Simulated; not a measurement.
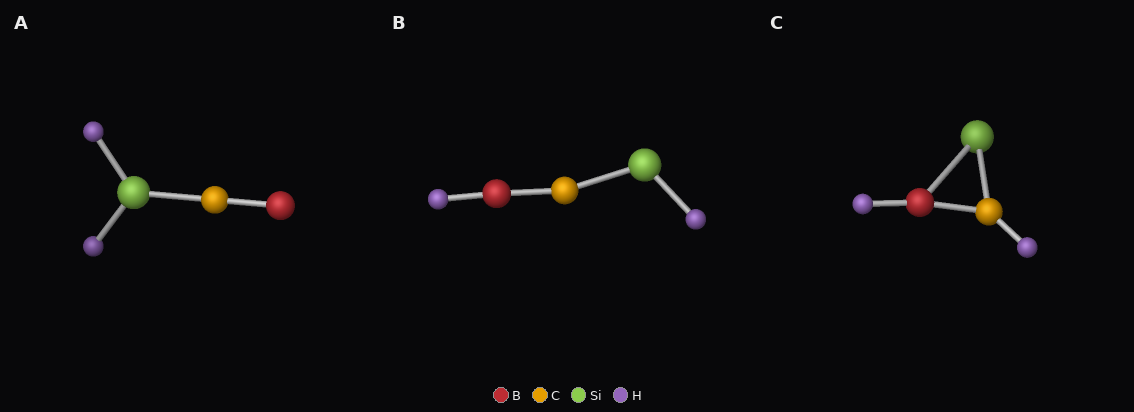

3 stationary structures of one formula. Charge 0, doublet. Geometries: PBE-D4/def2-SVP. Electronic energies: PBE-D4/def2-SVP, without zero-point energy. No frequency run is at hand to confirm each as a minimum.

### Which structure is the most stable?

C is lowest (Cs); B lies 112.2 kJ/mol above it, A lies 245.7 kJ/mol above it (C2v).

Time and hardware: 3 timed runs behind this (inputs of 5 atoms) took 7 to 16 s of wall time each, on 2 threads of various AMD EPYC, Arm Neoverse and Intel Xeon processors. The hosts were shared, and the program was a development build.
